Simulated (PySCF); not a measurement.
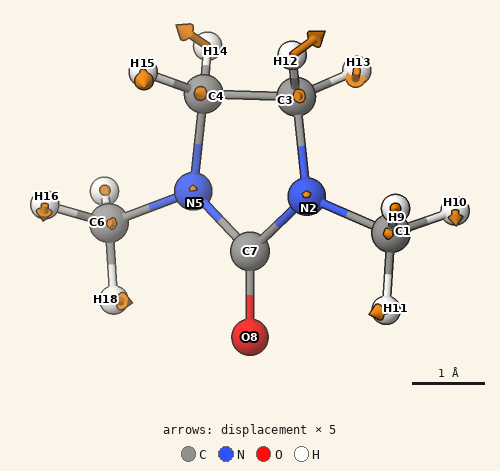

A relaxation of C5H10N2O. The starting structure is drawn; orange arrows show the displacements, 5 times their true length. The two geometries are superimposed by the best rigid fit.

Style: ball-and-stick. Shown at a tilt.

The start comes from GFN2-xTB.

Level of theory: PBE0-D3(BJ)/def2-SVP geometry optimisation, gas phase in PySCF. 

> What did the optimiser do to the structure, and how much energy did it gain?

Over 3 geometry steps the energy falls by 0.040 eV. The largest force component goes from 0.59 to 0.012 eV/Å. The largest move after the best rigid fit is that of an H atom, 0.14 Å. Largest moves by element: H 0.14 Å, C 0.05 Å, N 0.02 Å, O 0.01 Å. Some distances before and after: C–N 1.371 → 1.381 Å, C–H 1.100 → 1.109 Å, C–N 1.435 → 1.431 Å. The run took of the order of 30 core-seconds on a shared host.
